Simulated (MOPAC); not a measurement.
Saddle-point search of CH5BOSi

System: CH5BOSi.
Method: PM3, closed shell (MOPAC 23.2.5).

The geometry was optimised with PM3.

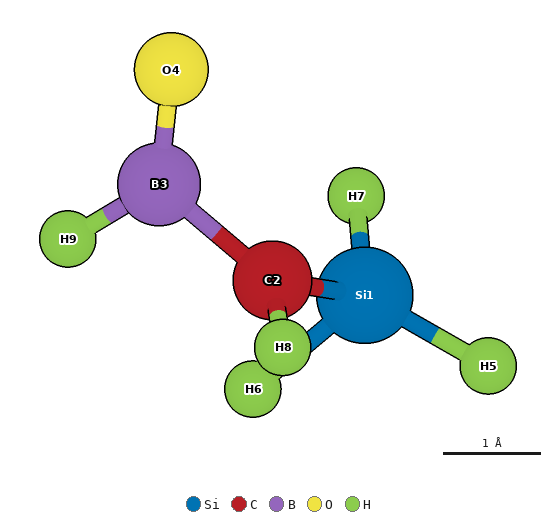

Figure 1. The starting structure (ball-and-stick view, seen at a tilt; atoms are numbered from 1 in the order of the input). Bond lengths as drawn: B–C 1.55 Å, B–H 1.16 Å, B–O 1.26 Å, C–H 1.10 Å, C–Si 1.74 Å and H–Si 1.48 to 1.52 Å.

Results in brief

- outcome: converged
- heat of formation: 13.54 kcal/mol
- basis functions: 21
- largest force: 0.000 eV/Å
- HOMO: −8.45 eV
- LUMO: −1.70 eV
- dipole moment: 7.71 D
- hardware: 1 thread of Arm Neoverse V2, 24 GiB of memory available, shared host
- peak memory: 0.12 GiB

Remarks

MOPAC's energies along a path are heats of formation.

Input (input.mop)
```
PM3 CYCLES=150 GNORM=0.1 TS AUX(PRECISION=6) T=10M THREADS=1
CH5BOSi ts

Si     0.355828 1     1.024013 1    -0.793038 1
C      0.215996 1    -0.666177 1    -0.387981 1
B     -0.091165 1    -1.120799 1     1.058997 1
O      0.807544 1    -1.366180 1     1.914572 1
H      0.937431 1     1.405355 1    -2.100584 1
H     -1.084887 1     0.572766 1    -0.967933 1
H      0.500752 1     2.031677 1     0.285271 1
H      0.195812 1    -1.443287 1    -1.160596 1
H     -1.241584 1    -1.201147 1     1.154169 1
```

Command:
```bash
mopac input.mop
```

What the program printed
```
MOPAC v23.2.5
PM3 CALCULATION RESULTS

 *  PM3        - The PM3 Hamiltonian to be used
 *  TS         - USE EF ROUTINE FOR TS SEARCH
 *  THREADS=1  - MULTI-THREADING NOT USED
 *  CYCLES=    - DO A MAXIMUM OF 150 STEPS
 *  GNORM      - EXIT WHEN GRADIENT NORM DROPS BELOW 0.100
 *  AUX        - OUTPUT AUXILIARY INFORMATION
PM3 CYCLES=150 GNORM=0.1 TS AUX(PRECISION=6) T=10M THREADS=1
 CH5BOSi ts

   ATOM   CHEMICAL          X               Y               Z
  NUMBER   SYMBOL      (ANGSTROMS)     (ANGSTROMS)     (ANGSTROMS)

     1      Si          0.35582800  *   1.02401300  *  -0.79303800  *
     2       C          0.21599600  *  -0.66617700  *  -0.38798100  *
     3       B         -0.09116500  *  -1.12079900  *   1.05899700  *
     4       O          0.80754400  *  -1.36618000  *   1.91457200  *
     5       H          0.93743100  *   1.40535500  *  -2.10058400  *
     6       H         -1.08488700  *   0.57276600  *  -0.96793300  *
     7       H          0.50075200  *   2.03167700  *   0.28527100  *
     8       H          0.19581200  *  -1.44328700  *  -1.16059600  *
     9       H         -1.24158400  *  -1.20114700  *   1.15416900  *

          CARTESIAN COORDINATES

    NO.       ATOM           X           Y           Z

     1        Si          0.3558      1.0240     -0.7930
     2         C          0.2160     -0.6662     -0.3880
     3         B         -0.0912     -1.1208      1.0590
     4         O          0.8075     -1.3662      1.9146
     5         H          0.9374      1.4054     -2.1006
     6         H         -1.0849      0.5728     -0.9679
     7         H          0.5008      2.0317      0.2853
     8         H          0.1958     -1.4433     -1.1606
     9         H         -1.2416     -1.2011      1.1542

           Empirical Formula: C H5 O Si B  =     9 atoms

      MOLECULAR POINT GROUP   :   C1

      RHF CALCULATION, NO. OF DOUBLY OCCUPIED LEVELS = 11

          Transition state refinement using EF

          HESSIAN CALCULATED NUMERICALLY

 CYCLE:     1 TIME:   0.027 TIME LEFT: 10.00M  GRAD.:     5.538 HEAT:  13.55410
 CYCLE:     2 TIME:   0.004 TIME LEFT: 10.00M  GRAD.:     1.189 HEAT:  13.55313
 CYCLE:     3 TIME:   0.000 TIME LEFT: 10.00M  GRAD.:     1.402 HEAT:  13.53674
 CYCLE:     4 TIME:   0.004 TIME LEFT: 10.00M  GRAD.:     0.264 HEAT:  13.53561
 CYCLE:     5 TIME:   0.004 TIME LEFT: 10.00M  GRAD.:     0.022 HEAT:  13.53558

     GRADIENT =  0.02250 IS LESS THAN CUTOFF =  0.10000

 -------------------------------------------------------------------------------
 PM3 CYCLES=150 GNORM=0.1 TS AUX(PRECISION=6) T=10M THREADS=1
 CH5BOSi ts

     GEOMETRY OPTIMISED USING EIGENVECTOR FOLLOWING (TS).
     SCF FIELD WAS ACHIEVED

                              PM3 CALCULATION

          FINAL HEAT OF FORMATION =         13.53558 KCAL/MOL =      56.63287 KJ/MOL

          COSMO AREA              =        120.13 SQUARE ANGSTROMS
          COSMO VOLUME            =        109.29 CUBIC ANGSTROMS

          GRADIENT NORM           =          0.02250          =       0.00750 PER ATOM
          IONIZATION POTENTIAL    =          8.452726 EV
          HOMO LUMO ENERGIES (EV) =         -8.453 -1.697
          NO. OF FILLED LEVELS    =         11
          MOLECULAR WEIGHT        =         71.9454         POINT GROUP:  C1

          MOLECULAR DIMENSIONS (Angstroms)

            Atom       Atom       Distance
            H     5    O     4     4.95006
            H     8    H     7     3.68520
            O     4    H     9     2.00805

          SCF CALCULATIONS        =         33

          WALL-CLOCK TIME         =      0.047 SECONDS
          COMPUTATION TIME        =      0.035 SECONDS

   ATOM   CHEMICAL          X               Y               Z
  NUMBER   SYMBOL      (ANGSTROMS)     (ANGSTROMS)     (ANGSTROMS)

     1      Si          0.36282187  *   1.03070522  *  -0.80027828  *
     2       C          0.23374201  *  -0.65154979  *  -0.39145119  *
     3       B         -0.08802892  *  -1.11590127  *   1.06114907  *
     4       O          0.78613123  *  -1.39172941  *   1.93004141  *
     5       H          0.84486745  *   1.41808449  *  -2.14482819  *
     6       H         -1.07443708  *   0.51449179  *  -0.90111659  *
     7       H          0.52646946  *   2.04304033  *   0.26707538  *
     8       H          0.22800053  *  -1.44077463  *  -1.15239241  *
     9       H         -1.24051333  *  -1.16954430  *   1.12310654  *

                             CARTESIAN COORDINATES

   1   Si        0.362821868     1.030705221    -0.800278280
   2    C        0.233742011    -0.651549795    -0.391451191
   3    B       -0.088028920    -1.115901267     1.061149067
   4    O        0.786131226    -1.391729411     1.930041406
   5    H        0.844867446     1.418084487    -2.144828195
   6    H       -1.074437079     0.514491785    -0.901116595
   7    H        0.526469463     2.043040335     0.267075377
   8    H        0.228000533    -1.440774633    -1.152392408
   9    H       -1.240513330    -1.169544302     1.123106539

           Empirical Formula: C H5 O Si B  =     9 atoms

      MOLECULAR POINT GROUP   :   C1

                  EIGENVALUES
 -34.05436 -29.38608 -18.36708 -16.88031 -15.08467 -14.17975 -12.67808 -12.30692
 -11.51969 -11.26377  -8.45273  -1.69682  -0.65088  -0.26480   0.92256   1.46710
   3.03913   4.00140   4.79073   5.86958   8.24730

              NET ATOMIC CHARGES AND DIPOLE CONTRIBUTIONS

  ATOM NO.   TYPE          CHARGE      No. of ELECS.   s-Pop       p-Pop
    1         Si           0.688203        3.3118     0.91827     2.39353
    2          C           0.059814        3.9402     1.31894     2.62125
    3          B          -0.240827        3.2408     0.95654     2.28428
    4          O          -0.293649        6.2936     1.79743     4.49622
    5          H          -0.116933        1.1169     1.11693
    6          H          -0.073931        1.0739     1.07393
    7          H          -0.075629        1.0756     1.07563
    8          H           0.069573        0.9304     0.93043
    9          H          -0.016621        1.0166     1.01662
 DIPOLE           X         Y         Z       TOTAL
 POINT-CHG.     0.151     4.364    -5.755     7.224
 HYBRID        -1.088    -0.457    -0.821     1.438
 SUM           -0.938     3.907    -6.576     7.706

          ATOMIC ORBITAL ELECTRON POPULATIONS

     Atom    s        px        py        pz
    1 Si   0.91827   0.74550   0.80819   0.83984
    2  C   1.31894   0.39250   1.02820   1.20055
    3  B   0.95654   0.83737   0.70925   0.73767
    4  O   1.79743   1.58679   1.34542   1.56401
    5  H   1.11693
    6  H   1.07393
    7  H   1.07563
    8  H   0.93043
    9  H   1.01662

 *                    *
 * JOB ENDED NORMALLY *
 *                    *

 TOTAL JOB TIME:             0.05 SECONDS

 == MOPAC DONE ==
```

Trajectory as extended XYZ (Å, eV, eV/Å), 5 frames, from step=0 to step=4
```
9
Properties=species:S:1:pos:R:3:forces:R:3 step=0 energy=0.58776
Si    0.3558    1.0240   -0.7930   -0.0421   0.0223   0.0115
C     0.2160   -0.6662   -0.3880    0.0624  -0.0590  -0.0265
B    -0.0912   -1.1208    1.0590    0.0859   0.0014   0.0414
O     0.8075   -1.3662    1.9146   -0.0560  -0.0415   0.0662
H     0.9374    1.4054   -2.1006   -0.0270  -0.0166  -0.0048
H    -1.0849    0.5728   -0.9679   -0.0881   0.1076  -0.0315
H     0.5008    2.0317    0.2853    0.0142  -0.0315  -0.0082
H     0.1958   -1.4433   -1.1606    0.0210  -0.0157   0.0107
H    -1.2416   -1.2011    1.1552    0.0296   0.0329  -0.0589
9
Properties=species:S:1:pos:R:3:forces:R:3 step=1 energy=0.58772
Si    0.3627    1.0271   -0.7952   -0.0098  -0.0038  -0.0182
C     0.2240   -0.6570   -0.3941    0.0067  -0.0093  -0.0040
B    -0.0907   -1.1166    1.0604    0.0095  -0.0033   0.0078
O     0.7957   -1.3772    1.9224   -0.0218  -0.0090   0.0053
H     0.8816    1.4150   -2.1273   -0.0212  -0.0005   0.0102
H    -1.0773    0.5260   -0.9233    0.0078   0.0150   0.0033
H     0.5148    2.0326    0.2806    0.0064   0.0007  -0.0010
H     0.2123   -1.4436   -1.1575    0.0115   0.0007   0.0048
H    -1.2421   -1.1825    1.1344    0.0109   0.0095  -0.0082
9
Properties=species:S:1:pos:R:3:forces:R:3 step=2 energy=0.58701
Si    0.3618    1.0309   -0.8010   -0.0046   0.0059  -0.0111
C     0.2352   -0.6513   -0.3911    0.0028  -0.0059   0.0067
B    -0.0871   -1.1147    1.0613    0.0182  -0.0097   0.0241
O     0.7854   -1.3950    1.9310   -0.0279   0.0105  -0.0292
H     0.8441    1.4192   -2.1467   -0.0073  -0.0063   0.0148
H    -1.0758    0.5133   -0.9001    0.0122   0.0077  -0.0043
H     0.5258    2.0439    0.2661   -0.0009  -0.0028  -0.0023
H     0.2309   -1.4412   -1.1515   -0.0029   0.0021   0.0007
H    -1.2404   -1.1630    1.1227    0.0105  -0.0016   0.0006
9
Properties=species:S:1:pos:R:3:forces:R:3 step=3 energy=0.58696
Si    0.3627    1.0307   -0.8002    0.0015   0.0006  -0.0021
C     0.2338   -0.6516   -0.3913    0.0001  -0.0002   0.0004
B    -0.0882   -1.1159    1.0613   -0.0014   0.0024  -0.0060
O     0.7863   -1.3918    1.9297    0.0047  -0.0025   0.0064
H     0.8454    1.4178   -2.1448   -0.0006  -0.0002   0.0016
H    -1.0745    0.5149   -0.9018   -0.0012   0.0002   0.0002
H     0.5263    2.0432    0.2670   -0.0001   0.0000   0.0003
H     0.2285   -1.4408   -1.1523   -0.0006  -0.0003  -0.0002
H    -1.2406   -1.1693    1.1237   -0.0024  -0.0001  -0.0005
9
Properties=species:S:1:pos:R:3:forces:R:3 step=4 energy=0.58696
Si    0.3628    1.0307   -0.8003    0.0004   0.0001   0.0000
C     0.2337   -0.6515   -0.3915    0.0000   0.0001   0.0001
B    -0.0880   -1.1159    1.0611   -0.0002  -0.0003   0.0003
O     0.7861   -1.3917    1.9300   -0.0001  -0.0002  -0.0003
H     0.8449    1.4181   -2.1448   -0.0004   0.0000   0.0002
H    -1.0744    0.5145   -0.9011    0.0001   0.0002  -0.0001
H     0.5265    2.0430    0.2671    0.0001   0.0000   0.0000
H     0.2280   -1.4408   -1.1524    0.0002  -0.0001  -0.0002
H    -1.2405   -1.1695    1.1231    0.0000   0.0001   0.0000
```

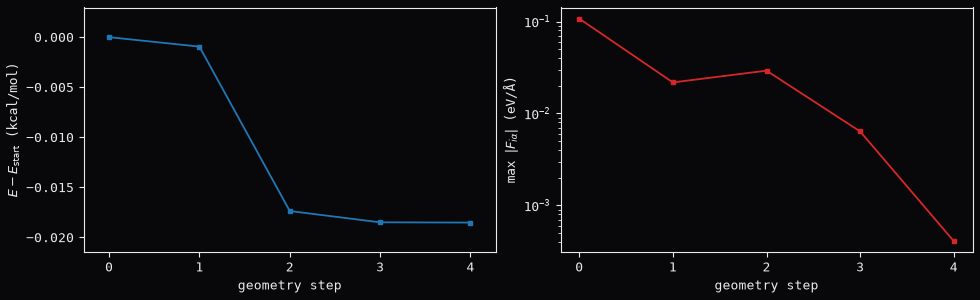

Figure 2. Progress of the saddle-point search, step by step (steps are counted from 0).

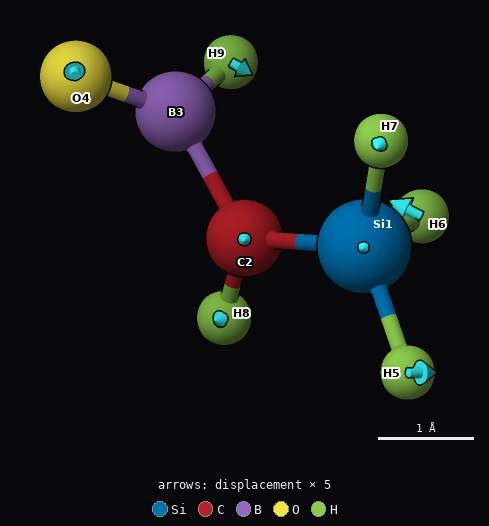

Figure 3. The starting structure with the displacements as teal arrows, magnified 5 times (ball-and-stick view, seen at a tilt). The two geometries are laid on each other by the best rigid fit. H6 moves most after the best rigid fit: 0.083 Å. By element the largest moves are H 0.083 Å, O 0.056 Å, C 0.025 Å, Si 0.020 Å, B 0.009 Å. Among the contacts that change: C2–B3 1.548 → 1.559 Å, Si1–H6 1.520 → 1.530 Å, Si1–C2 1.744 → 1.736 Å. Among the angles that change: C2–Si1–H6 70.3° → 67.6°. After 4 geometry steps the energy has fallen by 0.02 kcal/mol. The largest force component goes from 0.11 to 0.00041 eV/Å. (Atoms are counted from 1 in the order of the input.)

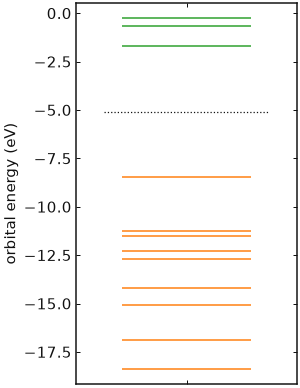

Figure 4. Orbital energies near the frontier; the dotted line parts filled from empty levels, and levels within 0.02 eV of each other stand side by side. Highest filled −8.45 eV, lowest empty −1.70 eV, 6.75 eV apart.
